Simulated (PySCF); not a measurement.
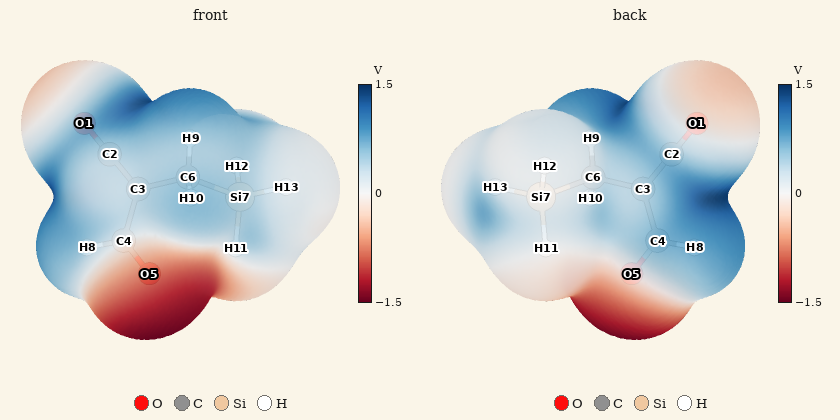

C4H6O2Si (SMILES O=C=C(C=O)C[SiH3]). The electrostatic potential painted on the density surface at 0.001 e/bohr³, seen from the front and from behind; the colour scale runs from red (negative) to blue (positive).

Geometry: GFN2-xTB.

Method: PySCF 2.14.0, wB97X-D/def2-SVPD, SCF density, gas phase.

```yaml
atoms:
  - { symbol: O, position_ang: [-0.0058, 3.1494, -0.5972] }
  - { symbol: C, position_ang: [-0.2751, 2.0432, -0.3795] }
  - { symbol: C, position_ang: [-0.5767, 0.7964, -0.1343] }
  - { symbol: C, position_ang: [-1.6020, 0.0961, -0.8919] }
  - { symbol: O, position_ang: [-1.8910, -1.0612, -0.7098] }
  - { symbol: C, position_ang: [0.1358, 0.0154, 0.9442] }
  - { symbol: Si, position_ang: [1.3394, -1.2691, 0.1907] }
  - { symbol: H, position_ang: [-2.1151, 0.7084, -1.6532] }
  - { symbol: H, position_ang: [0.6633, 0.6975, 1.6100] }
  - { symbol: H, position_ang: [-0.6258, -0.4993, 1.5302] }
  - { symbol: H, position_ang: [0.6556, -2.1376, -0.7560] }
  - { symbol: H, position_ang: [2.3999, -0.5154, -0.4870] }
  - { symbol: H, position_ang: [1.8931, -2.0234, 1.3161] }
```

### Where is the surface potential most negative and most positive?

The most negative region (about −1.5 V, or −35 kcal/mol for a unit charge) lies over O5, the most positive (about +1.4 V, or +32 kcal/mol for a unit charge) over C2. O5 is a likely acceptor of a hydrogen bond.

Timing: the TDDFT wB97X-D/def2-SVPD run behind this (13 atoms in its input) needed 42 s of wall time on one thread of Arm Neoverse V2, with a peak memory of 0.84 GiB. The host was shared, so the time is rough.
